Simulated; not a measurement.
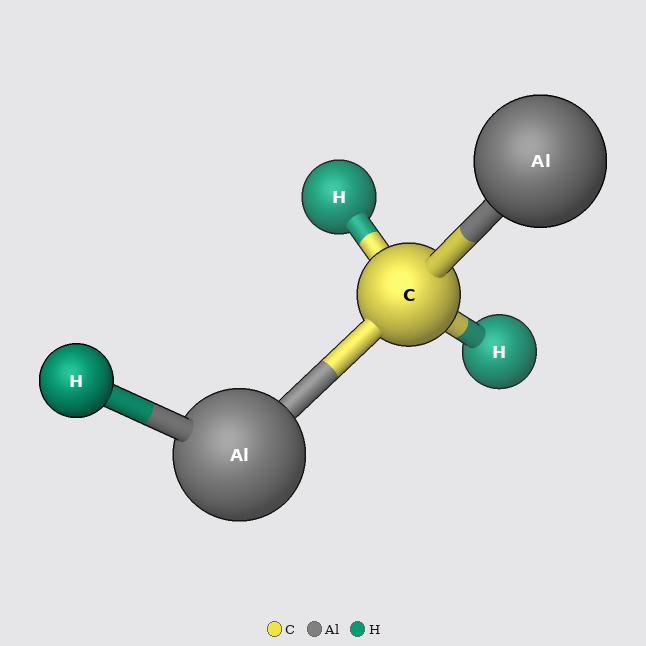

State: neutral, doublet. The geometry was computed by an optimisation with PBE0-D4/def2-TZVP. No frequency run is at hand to confirm it as a minimum. Properties computed with UKS B3LYP-D4/def2-TZVPP.

What does the calculation give?

The species is CH₃Al₂.
- ⟨S²⟩ of the determinant: 0.753

Cost: the B3LYP-D4/def2-TZVPP run behind this (6 atoms in its input) took 4.7 s (wall time) on 2 threads of Arm Neoverse V2. The host was shared with other jobs. The program was a development build.
